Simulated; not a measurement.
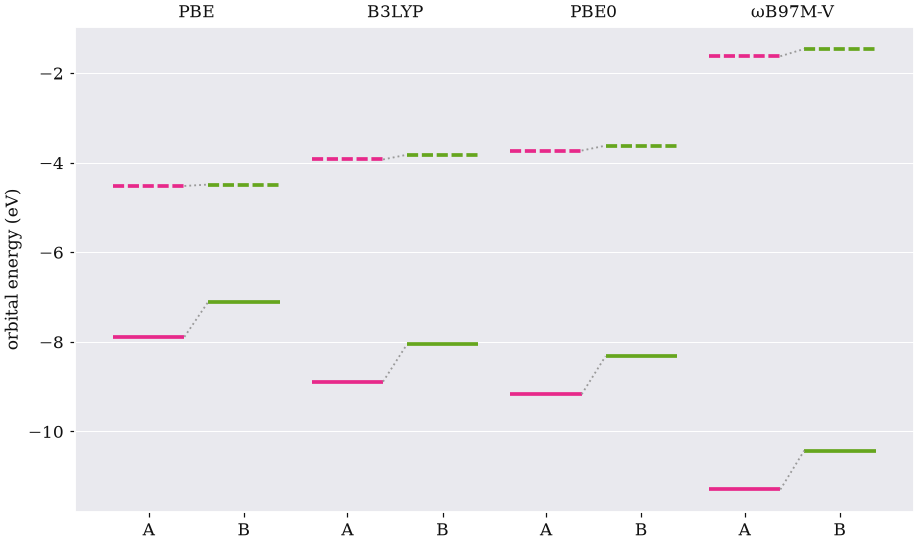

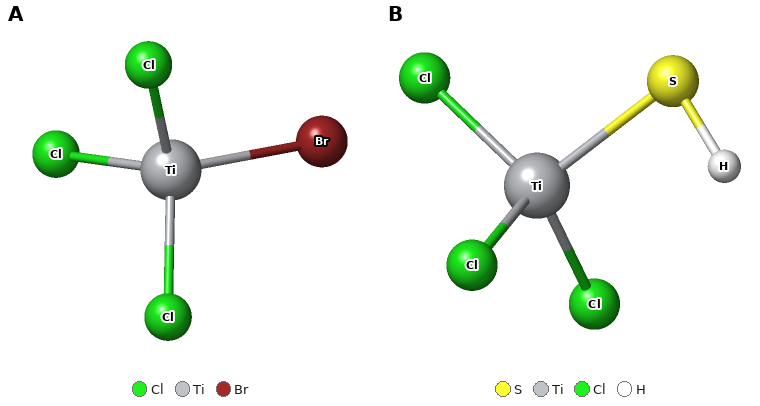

One change: A, TiBrCl₃ (SMILES [Cl][Ti]([Cl])([Cl])[Br]), becomes B, TiHSCl₃ (SMILES [SH][Ti]([Cl])([Cl])[Cl]). Br on Ti is replaced by SH. HOMO (solid) and LUMO (dashed) computed in def2-TZVPP at PBE0-D4/def2-TZVP geometries, both minima by their frequencies, gas phase.

> What does the change do to HOMO and LUMO?

PBE: the HOMO rises by 0.78 eV, the LUMO rises by 0.03 eV, and the separation goes from 3.37 to 2.62 eV. B3LYP: the HOMO rises by 0.83 eV, the LUMO rises by 0.10 eV, and the separation goes from 4.96 to 4.23 eV. PBE0: the HOMO rises by 0.85 eV, the LUMO rises by 0.11 eV, and the separation goes from 5.44 to 4.70 eV. ωB97M-V: the HOMO rises by 0.87 eV, the LUMO rises by 0.16 eV, and the separation goes from 9.67 to 8.97 eV.

> Do the functionals agree on the effect?

They agree on the direction for both levels; the HOMO shift lies between 0.78 and 0.87 eV and the LUMO shift between 0.03 and 0.16 eV, while the separations themselves differ by up to 6.3 eV between functionals.
